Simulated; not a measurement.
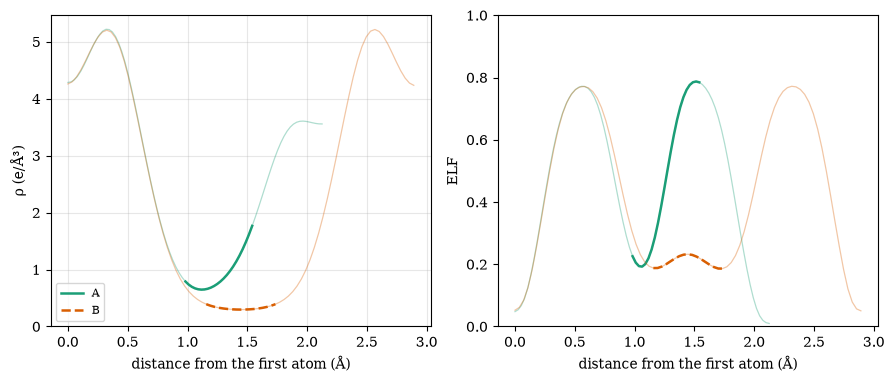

Figure. Nb2N (slab). Valence pseudo-density and ELF along straight lines between neighbouring atoms. Thin, pale parts lie inside the atomic spheres.

Not relaxed (largest force 1.1 eV/Å).

Method: DFT PBE+D3(BJ), scalar-relativistic, plane waves, PAW.

The density is the valence pseudo-density of a PAW calculation; it isn't the true density close to the nuclei.

Input

```
crystal:
  lattice:
    - [3.115169428, 0.0, 0.0]
    - [-1.557584714, 2.6978158617, 0.0]
    - [0.0, 0.0, 22.0294290954]
  atoms:
    - { symbol: Nb, position: [0.3333333333, 0.6666666667, 0.3070762532] }
    - { symbol: Nb, position: [0.6666666667, 0.3333333333, 0.2042722024] }
    - { symbol: "N", position: [0.0, 0.0, 0.2556742278] }
    - { symbol: Nb, position: [0.8888888889, 0.1111111111, 0.5923634716] }
    - { symbol: Nb, position: [0.5555555556, 0.4444444444, 0.4895594208] }
    - { symbol: "N", position: [1.2222222222, 0.7777777778, 0.5409614462] }
basis:
  ecutwfc: 420
kpoints:
  mp_grid: { grid: [12, 12, 1] }
hamiltonian:
  xc: pbe
  dispersion: d3bj
scf:
  occupations: { method: gaussian, width: 0.1 }
output:
  forces: true
  eigenvalues: true
  write_density: true
  write_potential: true
  elf: true
  volumetric_format: npy
efield:
  axis: 3
  dipole_correction: true
  ramp_width: 0.04
```

Command:

```sh
dft run input.yaml --threads 1 --pin off --max-ram 3072MiB --backend cpu --events-out ev --progress --plain --runs-dir out
```

**Which curve belongs to which contact (Nb–N and Nb–Nb)? The first atom named is at distance zero.**

Curve A: Nb–N (2.13 Å): ρ at the midpoint is about 0.67 e/Å³; the ELF peaks at about 0.80 in the valence shell of N, 0.6 Å from its nucleus, and drops to about 0.20 between the two atoms; no shared electron pair shows on this line. Curve B: Nb–Nb (2.89 Å): the density is about 0.3 e/Å³ at the midpoint; the ELF is about 0.25 at the midpoint: no shared electron pair shows on this line.

Cost: the PBE+D3(BJ) single point behind this (6 atoms in its input) took 39 s of wall time on one thread of Intel Xeon Platinum 8259CL (Skylake/Cascade Lake), with a peak memory of 0.57 GiB. The host was shared with other jobs. The program was a development build.
